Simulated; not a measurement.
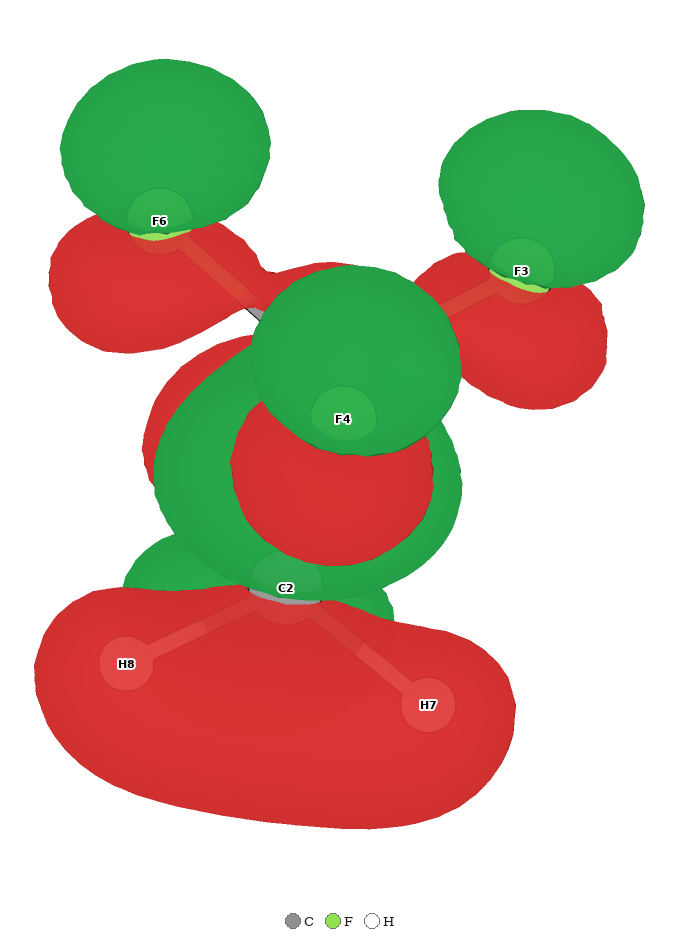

Figure. C2H2F4 (SMILES FCC(F)(F)F). The HOMO at ±0.1 Å⁻³ᐟ² (green and red are the two phases), seen at an oblique angle.

Geometry: r2SCAN-D4/def2-SVP.

Theory: isolated molecule in a Gaussian basis; Kohn-Sham density functional theory, functional PBE0.

```xyz
8

C     0.5701    0.5453   -0.0714
C    -0.1060   -0.2324    1.0365
F     0.3886   -0.0366   -1.2623
F     1.8908    0.6027    0.1722
F    -1.4486   -0.2922    0.7908
F     0.1036    1.7967   -0.1493
H     0.3235   -1.2476    1.0653
H     0.0857    0.2810    1.9933
```

Where does this orbital lie, and at what energy?

Answer. It lies mainly on F5 (about 35 %), C2 (about 20 %), C1 (about 15 %), F4 (about 10 %), F3 (about 10 %) and F6 (about 10 %). Its energy is −10.58 eV.

Time and hardware: the run behind this (8 atoms in its input) took 26 s (wall time) on one thread of Arm Neoverse N1. The host was shared with other jobs. The program was a development build.
